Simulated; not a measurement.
# Be3N2 (R3m): how G0W0 depends on its starting point

How much of the starting functional survives in the G0W0 gap of Be3N2 (R3m)?

Method: G0W0 on several functionals, plane waves, PAW.

## 1. Starting point

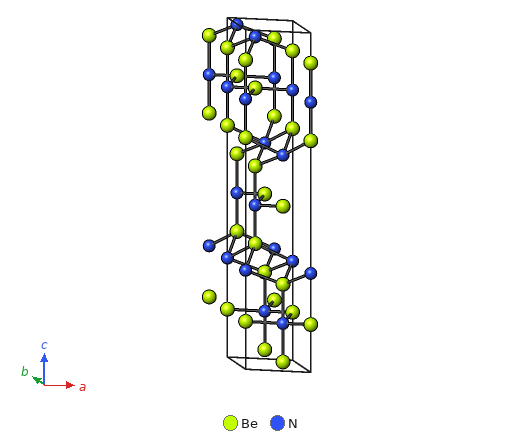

Start, viewed slightly off an axis; beryllium green, nitrogen blue. 1×2×1 cells are drawn. This picture shows the conventional cell, with its axes. Bonds to atoms that aren't drawn are left out. Some periodic images of atoms are drawn too.

As a file:

```
Be N
1.0
     1.41981    0.81972    4.86622
    -1.41981    0.81972    4.86622
     0.00000   -1.63945    4.86622
Be N
3 2
Direct
  0.85900 0.85900 0.85900
  0.31769 0.31769 0.31769
  0.08881 0.08881 0.08881
  0.20416 0.20416 0.20416
  0.70843 0.70843 0.70843
```

The cell and positions are those that the Materials Project relaxed with its own functionals (PBE, PBE+U or r2SCAN), kept fixed.

## 2. G0W0 on LDA

G0W0 replaces the xc potential by the self-energy, built once from these orbitals. Only a window of levels is corrected, while the sums run over the empty bands that the input names. This step takes PAW set soft_1 files.

This step: G0W0 on LDA, plane waves, PAW; PAW set soft_1.

Contents of input.yaml:

```yaml
crystal:
  lattice:
    - [1.4198050555, 0.819724831, 4.8662156628]
    - [-1.4198050555, 0.819724831, 4.8662156628]
    - [0.0, -1.639449662, 4.8662156628]
  atoms:
    - { symbol: Be, position: [0.85900108, 0.85900108, 0.85900108] }
    - { symbol: Be, position: [0.31769456, 0.31769456, 0.31769456] }
    - { symbol: Be, position: [0.08880677, 0.08880677, 0.08880677] }
    - { symbol: "N", position: [0.20416268, 0.20416268, 0.20416268] }
    - { symbol: "N", position: [0.70843491, 0.70843491, 0.70843491] }
kpoints:
  mp_grid: { grid: [8, 8, 8] }
hamiltonian:
  xc: lda
  pseudopotentials: { kind: paw, paw: { folder: soft_1 }, xc_functional: pbe }
scf:
  occupations: { method: fixed }
gw:
  n_empty_bands: 125
  ecut_chi: 138
  qp_bands: [v2, c2]
  qp_kpoints: band_edges
  screening: { model: contour_deformation }
```

Run with:

```sh
dft run input.yaml --threads 2 --pin off --max-ram 73728MiB --backend cuda --events-out ev --progress --plain --runs-dir out --devices 1 --max-vram 13GiB
```

Numbers of over 12 decimals in the logs are rounded to 6 here.

Output:

```text
GPUs: using 1 of 1 available (devices: 1).
Engine: dft, x86_64-unknown-linux-gnu
Pseudopotentials: kind: paw
Pseudopotential: Be, paw, valence charge 2, recommended cutoff 420 eV (normal), soft_1/Be.paw
Pseudopotential: N, paw, valence charge 5, recommended cutoff 420 eV (normal), soft_1/N.paw
Functional definition: SPW92
  exchange = slater_x
  correlation = pw_c
device memory: the entry about to start is reckoned to put 0.9 GiB on a device that reports 54.1 GiB free (of which the cap on the GPU budget leaves the run 13.0 GiB)
GPU FFT provider: cuFFT
GPU libraries: cuBLAS 13.8.2, cuFFT 12.4.0, cuSOLVER 12.3.4
Crystal: 5 atoms, lattice volume = 33.981 Å³
Basis set: ecut = 420 eV, 671 PW (Γ)
Bands: 13, of which v1, the nominal top of the filled ones, is band 8 counted from 1 (7 counted from 0)
Symmetry: 6 space group operations
Space group: R3m (ITA 160), of the structure as read, at distance tolerance 3.2e-5 Å
k-points: 65 of 512 (time reversal used)
Non-local potential: Be, projectors of the file, l = 0: 2, l = 1: 2, l = 2: 1
Non-local potential: N, projectors of the file, l = 0: 2, l = 1: 2, l = 2: 1
PAW form: soft (Blöchl's): semilocal exchange-correlation on the pseudo side does not see the compensation charge
PAW frozen core: Be, regenerated for the run's functional, and the local potential with it (the file was generated under x = pbe(κ = 0.804, μ = 0.219515), c = pbe(β = 0.066725))
PAW frozen core: N, regenerated for the run's functional, and the local potential with it (the file was generated under x = pbe(κ = 0.804, μ = 0.219515), c = pbe(β = 0.066725))
PAW one-centre angular grid: Be, 110 points (default); XC on 64 Gauss nodes
PAW one-centre angular grid: N, 110 points (default); XC on 64 Gauss nodes
Initial density: superposition of atomic densities (chi_scale 0.1, normalization cell, long waves kept (reshape's long-wave potential 0.01 eV rms))
Initial wavefunctions: pseudopotential atomic-orbital guess
GPU buffer pool allocated for 46656 grid points (all kernels)
GPU transforms: local potential and band sums: pruned to the plane-wave sphere, on 36×36×36
Functional: x = slater, c = lda
SCF iter   1: F=—  HF=-1020.105092 eV  |F-HF|=—  |Δ(HF+E_count)|=         —  Δρ=1.20e-1  dr2=5.70e0  ethr=3.10e-3  ⟨swp⟩=5.2  Hψ=4572  notcnv=0  defer=186
preconditioner: auto → none  [insulator: Δε(μ)=4.431 eV  Ē_g=15.783 eV  n_scr=2 (ndim 8)  ℏωp=25.5 eV  f_vac=0.000  ε∞_Penn≈3.6]
SCF iter   2: F=—  HF=-1018.517419 eV  |F-HF|=—  |Δ(HF+E_count)|=    1.59e0  Δρ=6.37e-2  dr2=8.47e-1  ethr=3.10e-3  ⟨swp⟩=2.9  Hψ=2230  notcnv=0  defer=150
SCF iter   3: F=—  HF=-1018.291454 eV  |F-HF|=—  |Δ(HF+E_count)|=   2.26e-1  Δρ=2.01e-2  dr2=8.49e-2  ethr=3.10e-3  ⟨swp⟩=2.8  Hψ=1956  notcnv=0  defer=183
SCF iter   4: F=—  HF=-1018.285171 eV  |F-HF|=—  |Δ(HF+E_count)|=   6.28e-3  Δρ=9.74e-3  dr2=3.84e-2  ethr=5.31e-4  ⟨swp⟩=2.5  Hψ=1320  notcnv=0  defer=195
SCF iter   5: F=—  HF=-1018.274626 eV  |F-HF|=—  |Δ(HF+E_count)|=   1.05e-2  Δρ=8.79e-4  dr2=2.91e-4  ethr=2.40e-4  ⟨swp⟩=2.2  Hψ=1545  notcnv=0  defer=195
SCF iter   6: F=—  HF=-1018.274565 eV  |F-HF|=—  |Δ(HF+E_count)|=   6.10e-5  Δρ=3.16e-4  dr2=8.64e-5  ethr=1.82e-6  ⟨swp⟩=2.1  Hψ=1286  notcnv=0  defer=195
SCF iter   7: F=—  HF=-1018.274543 eV  |F-HF|=—  |Δ(HF+E_count)|=   2.29e-5  Δρ=1.31e-4  dr2=6.48e-6  ethr=5.40e-7  ⟨swp⟩=2.0  Hψ=1095  notcnv=0  defer=72
SCF iter   8: F=—  HF=-1018.274541 eV  |F-HF|=—  |Δ(HF+E_count)|=   1.67e-6  Δρ=2.76e-5  dr2=2.44e-7  ethr=4.05e-8  ⟨swp⟩=2.6  Hψ=1137  notcnv=0  defer=71
SCF iter   9: F=-1018.274541 eV  HF=-1018.274541 eV  |F-HF|=4.97e-11  |Δ(HF+E_count)|=   5.21e-8  Δρ=3.13e-6  dr2=1.50e-9  ethr=6.25e-10  ⟨swp⟩=7.1  Hψ=3564  notcnv=0
SCF 1 converged in 9 iterations: F = -1018.274541 eV  dr2 = 1.50e-9
  greatest PAW one-centre occupation: 0.781 electrons in one spin orbital (limit 2), on the N atom at site 3 (counted from 0), in its partial waves of l = 0
device memory: the entry about to start is reckoned to put 1.2 GiB on a device that reports 53.3 GiB free (of which the cap on the GPU budget leaves the run 13.0 GiB)
NSCF: frozen V_eff on 65 k-points, pencils in batches of 32, up to order 52
the band table was solved once the SCF had ended and its energy, with any forces and stress, was formed, with the checks that follow a solve (5015 applications of the Hamiltonian). They found nothing against the state; the energy, forces and stress were not computed again (output.eigenvalues in the input reference)
device memory: the entry about to start is reckoned to put 2.7 GiB on a device that reports 53.0 GiB free (of which the cap on the GPU budget leaves the run 13.0 GiB)
NSCF: frozen V_eff on 65 k-points
G₀W₀ screening: q 1/65
[... further progress lines ...]
device memory: the entry about to start is reckoned to put 0.3 GiB on a device that reports 50.4 GiB free (of which the cap on the GPU budget leaves the run 13.0 GiB)
NSCF: frozen V_eff on 1 k-points
device memory: the entry about to start is reckoned to put 0.3 GiB on a device that reports 50.3 GiB free (of which the cap on the GPU budget leaves the run 13.0 GiB)
NSCF: frozen V_eff on 1 k-points
device memory: the entry about to start is reckoned to put 0.3 GiB on a device that reports 50.3 GiB free (of which the cap on the GPU budget leaves the run 13.0 GiB)
NSCF: frozen V_eff on 1 k-points
SCF converged after 9 iterations
Free energy (F): -1018.274541 eV
Harris-Foulkes:  -1018.274541 eV  (|F-HF|=4.97e-11)
Internal energy: -1018.274541 eV  (E = F + TS)
E sigma→0 (E₀):  -1018.274541 eV
Fermi energy:    7.718131 eV
--- Per-component energies (eV) ---
  E_band       = 25.243059
  E_kinetic    = 328.379010
  E_local      = -382.546035  (includes V_loc(G=0)·N_el)
  E_nonlocal   = 84.312221
  E_hartree    = 129.206196
  E_xc         = -180.532721
  E_vxc        = -215.094415  (∫ρ·V_xc dr)
  E_paw        = -402.142961  (= ΣΔE_a)
  E_vpaw       = -48.221618  (= ΣTr[D̂ρ^β])
  E_aug_tail   = 0.001668  (compensation charges beyond the density's cutoff)
  E_ewald      = -595.202868
  E_core_change = 0.250949  (= ΣΔE_core)
  E_smearing   = -0.000000  (= −TS)
  E_closure    = -0.000000  (closes the sum)
  Σ components = -1018.274541   (vs F -1018.274541, Δ=0.00e0)
--- Band table (eV; the first three rows and the last of 65) ---
  k-point 0: bands = [... 4 lower, 6.5144, 7.2654, 7.7181, 7.7181, 13.8227, 15.4859, 15.8758, 15.8758, ... 1 higher]
  k-point 1: bands = [... 4 lower, 6.1750, 6.7336, 7.1579, 7.3228, 14.3544, 15.3978, 16.2984, 16.5791, ... 1 higher]
  k-point 2: bands = [... 4 lower, 4.8953, 5.4828, 6.5243, 6.6663, 14.4011, 15.1126, 17.2225, 17.8423, ... 1 higher]
  k-point 64: bands = [... 4 lower, 6.7338, 6.7338, 7.3745, 7.3745, 14.6998, 16.5010, 16.6382, 16.6382, ... 1 higher]
--- G₀W₀: contour deformation, 6 samples at zero and on the imaginary axis and 2 off it, 512 q-points, 125 empty bands' worth ---
  eigenvalues of the whole cell's RPA ε∞ on this k-mesh (on a slab, of 1 + 4πα/V) = 4.3871, 4.3871, 4.8809; static W/v taken at q = 0 is 0.226966
  bands read: the sum over 133 bands ends inside a degenerate multiplet in 1 slot, whose members it reads at an even weight; the widest, k=64: bands 133 to 134 (counted from 1) at 1/2 each
  gw.qp_kpoints: band_edges: 24 of 65 stored k-points solved, in 1 pass; an edge of the gap read off the rows below is read off those points alone
    valence top: of the k-points left out ik 60 came nearest to being solved in a further pass, in band 8 (counted from 1, as in the quasiparticle table): it holds the edge there only if its correction is more favourable than any solved in that band by at least 0.545 eV; those differ by 0.240 eV
    conduction bottom: of the k-points left out ik 40 came nearest to being solved in a further pass, in band 9 (counted from 1, as in the quasiparticle table): it holds the edge there only if its correction is more favourable than any solved in that band by at least 0.864 eV; those differ by 0.357 eV
    ik  band        ε_KS         Σx   Σc(E_QP)       V_xc       Z   E_QP_lin       E_QP  E_QP is
     0     7      7.7181   -22.1252     3.0230   -18.4144  0.7969     7.0270     7.0304  root
     0     8      7.7181   -22.1252     3.0230   -18.4144  0.7969     7.0270     7.0304  root
     0     9     13.8227    -9.6579    -4.7735   -15.3447  0.8115    14.7422    14.7360  root
     0    10     15.4859    -7.6129    -5.0097   -13.7984  0.8214    16.6721    16.6618  root
     1     7      7.1579   -21.5590     2.9179   -17.9727  0.7944     6.4863     6.4896  root
     1     8      7.3228   -21.8476     3.1070   -18.0074  0.7958     6.5855     6.5896  root
     1     9     14.3544    -9.5350    -4.8407   -15.3686  0.8088    15.3552    15.3473  root
     1    10     15.3978    -6.5783    -5.0160   -12.8198  0.8233    16.6350    16.6232  root
     4     7      4.7030   -20.6775     3.3585   -16.5162  0.7863     3.8941     3.9002  root
     4     8      5.6178   -21.3101     3.5886   -16.8076  0.7866     4.6956     4.7039  root
     4     9     13.1647    -7.3669    -4.5429   -12.8683  0.8243    14.1296    14.1232  root
     4    10     14.2580    -7.3378    -4.7739   -13.1920  0.8176    15.3480    15.3383  root
     5     7      7.2376   -21.6698     2.9631   -18.0230  0.7946     6.5505     6.5539  root
     5     8      7.4718   -21.9791     3.0643   -18.2073  0.7962     6.7606     6.7643  root
     5     9     14.3521    -9.3718    -4.8701   -15.2443  0.8095    15.3626    15.3545  root
     5    10     15.3807    -6.8355    -4.9963   -13.0296  0.8215    16.5900    16.5786  root
    11     7      6.4173   -21.2609     3.2150   -17.2471  0.7923     5.6132     5.6185  root
    11     8      7.2869   -21.7791     2.9740   -18.1316  0.7948     6.6100     6.6133  root
    11     9     15.0125    -8.9809    -5.0161   -15.0713  0.8041    16.0976    16.0869  root
    11    10     15.2395    -7.8635    -4.9943   -14.0594  0.8128    16.4534    16.4412  root
    12     7      6.9423   -21.4623     2.9914   -17.7706  0.7936     6.2382     6.2419  root
    12     8      6.9601   -21.7833     3.1739   -17.8596  0.7943     6.2060     6.2103  root
    12     9     13.6540    -7.6966    -4.6898   -13.4238  0.8199    14.6991    14.6913  root
    12    10     15.4109    -8.0151    -4.9737   -14.0473  0.8145    16.4789    16.4694  root
[...]
62     7      6.9144   -21.8119     3.2681   -17.7201  0.7933     6.0852     6.0907  root
    62     8      7.3306   -21.9671     3.1201   -18.1222  0.7954     6.6019     6.6058  root
    62     9     14.7546    -8.6444    -5.1442   -14.9385  0.8059    15.9164    15.9044  root
    62    10     16.0000    -7.8532    -5.2090   -14.2789  0.8060    17.2308    17.2167  root
    64     7      7.3745   -21.9219     3.1693   -17.9960  0.7956     6.6135     6.6179  root
    64     8      7.3745   -21.9219     3.1693   -17.9960  0.7956     6.6135     6.6179  root
    64     9     14.6998    -9.3031    -5.1497   -15.5510  0.8057    15.8083    15.7980  root
    64    10     16.5010    -9.0270    -5.3915   -15.5946  0.7921    17.6904    17.6771  root
```

Elapsed: 52 s, on 1 × NVIDIA H100 80GB HBM3 (shared by 6 runs) with 2 threads of AMD EPYC 7R13 (Zen 3), shared host; peak memory 1.4 GiB.

Numbers from this step:

```
bands summed                                 : 133
RPA ε∞ on this mesh (eigenvalues)            : 4.387, 4.387, 4.881
plane waves in the screening matrix          : 129
q-points in the mesh                         : 512
G0W0 gap on the mesh                         : 4.183 eV
k of the valence top                         : 0, 0, 0
k of the conduction bottom                   : 0, -0.5, -0.5
starting gap on the mesh                     : 2.703 eV
Z at the valence top                         : 0.7969
Z at the conduction bottom                   : 0.8375
least direct G0W0 gap on the computed points : 5.271 eV
```

The gap on the mesh goes from 2.70 eV to 4.18 eV, a correction of +1.48 eV. Between the two edge states, bare exchange in place of the xc potential would open the gap by 8.52 eV, and correlation takes back 7.04 eV.

(Continued in part 2 of 2.)

[Paths, hosts, dates, memory and timing lines, banners, echoed tables and standing remarks are left out of the program output.]

[Logs are printed without paths, hosts, clocks, repeated set-up lines and the standing remarks that a program may print on its own settings, such as how far it seeks lower states.]

[Runs of the session that timed out or met a known fault of the program may be left out.]

[Cells called generated may have been cut or substituted from an entry of the Crystallography Open Database or the Materials Project.]

[Hosts, paths, dates, database ids (printed as entryN), source tags and the programs' standing remarks are cut or masked in the printed files.]
